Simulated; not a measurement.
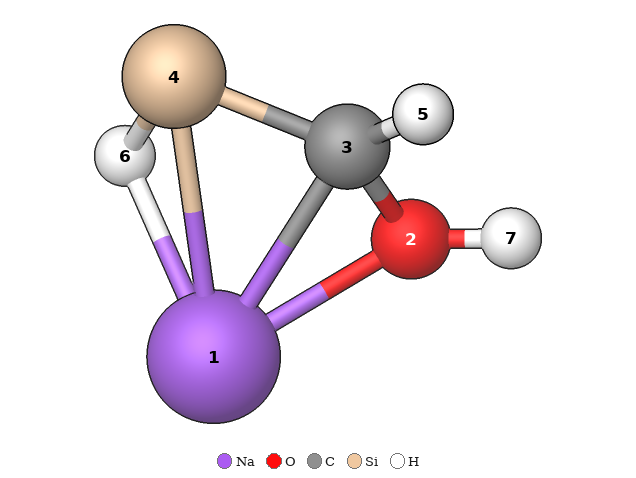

The atoms are numbered. Computed geometry: PBE-D4/def2-SVP optimisation. No frequency run is at hand to confirm it as a minimum.

Give the bond lengths.

```json
{"bond": "Na1–O2", "length (Å)": "2.227"}
{"bond": "Na1–C3", "length (Å)": "2.530"}
{"bond": "Na1–Si4", "length (Å)": "2.860"}
{"bond": "Na1–H6", "length (Å)": "2.178"}
{"bond": "O2–C3", "length (Å)": "1.439"}
{"bond": "O2–H7", "length (Å)": "0.975"}
{"bond": "C3–Si4", "length (Å)": "1.808"}
{"bond": "C3–H5", "length (Å)": "1.110"}
{"bond": "Si4–H6", "length (Å)": "1.610"}
```

Run time: the calculation behind this (7 atoms in its input) took 16 s of wall time on 2 threads of Arm Neoverse V1. The host was shared, and the program was a development build.
